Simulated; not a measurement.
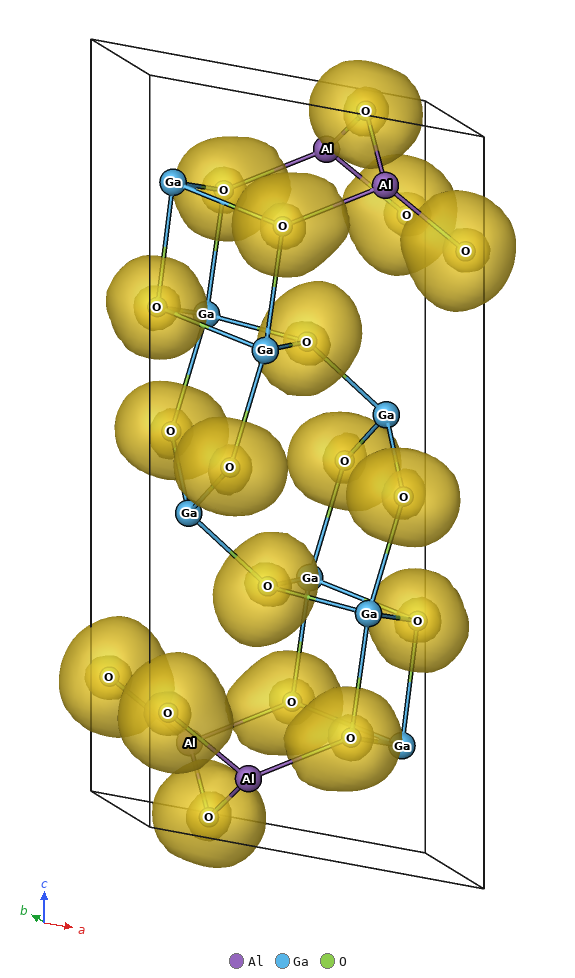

Figure 1: AlGa3O6. Isosurface of the electron localisation function at 0.7 (yellow), seen slightly off an axis. Core shells and regions of very low density are left out. Sticks mark near contacts.

Space group P2/m; a generated structure, not necessarily the stable one.

Theory: DFT PBE, scalar-relativistic, plane waves, PAW.

Core electrons are frozen (PAW), and the valence fields are smoothed inside the atomic spheres.

**Describe the localisation domains.**

The ELF exceeds this value in six regions on O in which the atom's valence shell and bonds are merged and six regions wrapped around O (the valence shell of each), counted in one cell of 20 atoms. Any copies at cell faces, edges or corners count once. Profiles from the grid: Al–O (1.77 Å): the ELF peaks at about 0.85 in the valence shell of O, 0.7 Å from its nucleus, and is about 0.85 at the midpoint. Ga–O (1.84 Å): the ELF peaks at about 0.80 in the valence shell of O, 0.6 Å from its nucleus, and is about 0.40 at the midpoint.

**Does the calculation make it a metal, or give it a gap?**

It is gapped, with a Kohn–Sham gap of 2.7 eV on the k-point mesh, an upper bound to the gap of this method.

Cost: the PBE single point behind this (20 atoms in its input) needed 2.5 s on 8 threads of AMD EPYC 7R43 (Zen 3), with a peak memory of 0.86 GiB. Command: `dft run input.yaml --threads 8 --pin off --max-ram 23552MiB --backend cpu --events-out ev --progress --plain --runs-dir out`. The host was shared with other jobs. The program was a development build.
